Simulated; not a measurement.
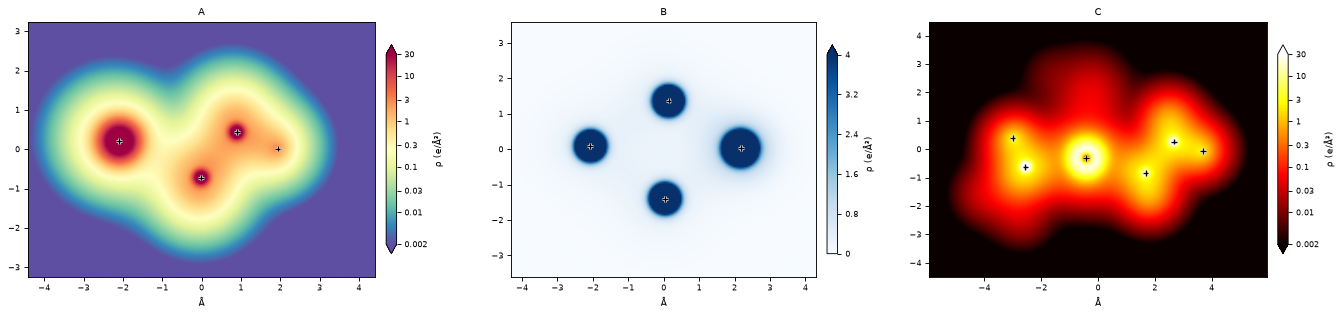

The electron density of 3 systems, each on a plane through atoms (crosses mark nuclei in the plane).

Method: UKS PBE0-D4/def2-TZVP.

System 1: C$_{2}$H$_{7}$Ga (GaH2Et) (charge +1, doublet), the plane of atoms C4, C5 and H8. Geometry: PBE0-D4/def2-SVP.

```yaml
atoms:
  - { symbol: Ga, position_ang: [0.8428, 1.5446, 0.5401] }
  - { symbol: H, position_ang: [2.3139, 1.0855, 0.5262] }
  - { symbol: H, position_ang: [-0.2768, 2.6036, 0.5111] }
  - { symbol: C, position_ang: [-0.3147, -0.4282, 0.5808] }
  - { symbol: C, position_ang: [-0.3901, -0.8243, -0.8397] }
  - { symbol: H, position_ang: [-1.2208, -0.0424, 1.0695] }
  - { symbol: H, position_ang: [0.3922, -0.9564, 1.2380] }
  - { symbol: H, position_ang: [-0.9433, -1.7942, -0.8572] }
  - { symbol: H, position_ang: [-0.9879, -0.1458, -1.4673] }
  - { symbol: H, position_ang: [0.5848, -1.0424, -1.3016] }
```

System 2: Al$_{6}$As (doublet), the plane of atoms As1, Al4 and Al6. Geometry: PBE0-D4/def2-SVP; ⟨S²⟩ = 0.95, above the pure value of 0.75.

```
atom    x (Å)    y (Å)    z (Å)
  As  -1.6421   0.9495  -1.5929
  Al  -0.2016  -0.6511   1.9580
  Al  -1.2767  -1.1309  -0.3617
  Al   0.8450   0.3137  -1.4229
  Al  -0.6713   1.5028   0.5776
  Al   1.7912   0.8923   0.9190
  Al   1.1555  -1.8764  -0.0771
```

System 3: C$_{6}$H$_{17}$InS (In(H2S)Et3) (charge +1, doublet), the plane of atoms In1, C5 and H8. Geometry: r2SCAN-D4/def2-SVP; core potentials replace the inner electrons of In.

```xyz
25

In    0.3208   -0.7357   -0.1150
S     0.3323   -0.3990    2.7177
H     0.2820   -1.6956    3.1044
H     1.6652   -0.3011    2.9353
C     2.2219    0.2001   -0.5715
C     2.3632    0.6560   -2.0192
H     2.9814   -0.5556   -0.3050
H     2.3257    1.0357    0.1404
H     3.3508    1.1208   -2.1772
H     2.2861   -0.1796   -2.7319
H     1.6085    1.4074   -2.3020
C    -1.1288    1.3608   -0.3039
C    -0.3830    2.5668    0.1264
H    -1.8801    0.9285    0.3714
H    -1.3244    1.2103   -1.3753
H    -1.0591    3.4453    0.0553
H    -0.0593    2.5216    1.1781
H     0.4788    2.7939   -0.5192
C    -1.2145   -2.2618   -0.1647
C    -2.4973   -1.9288    0.5862
H    -0.7149   -3.1559    0.2496
H    -1.4054   -2.4722   -1.2302
H    -3.1755   -2.7984    0.5865
H    -2.3227   -1.6649    1.6431
H    -3.0516   -1.0986    0.1206
```

Which map belongs to which system?

Answer. Panel A is system 1, C$_{2}$H$_{7}$Ga: the plane holds Ga, C and H. C–C (1.48 Å): the density is about 1.8 e/Å³ at the midpoint. Panel B is system 2, Al$_{6}$As: the plane holds As and Al. Al–As (2.44 Å): the density is about 0.46 e/Å³ at the midpoint. Panel C is system 3, C$_{6}$H$_{17}$InS: the plane holds In, C and H. C–In (2.17 Å): ρ at the midpoint is about 0.68 e/Å³.

Cost: 3 timed runs behind this (PBE0-D4/def2-TZVP single point; inputs of 7 to 25 atoms) took 2.4 to 39 s of wall time each, on 4 threads of Arm Neoverse V2. Launch command of the longest: `dft run in.yaml --threads 4 --pin off --events-out ev --progress --plain --max-ram 4787MiB`. The hosts were shared with other jobs. The program was a development build.
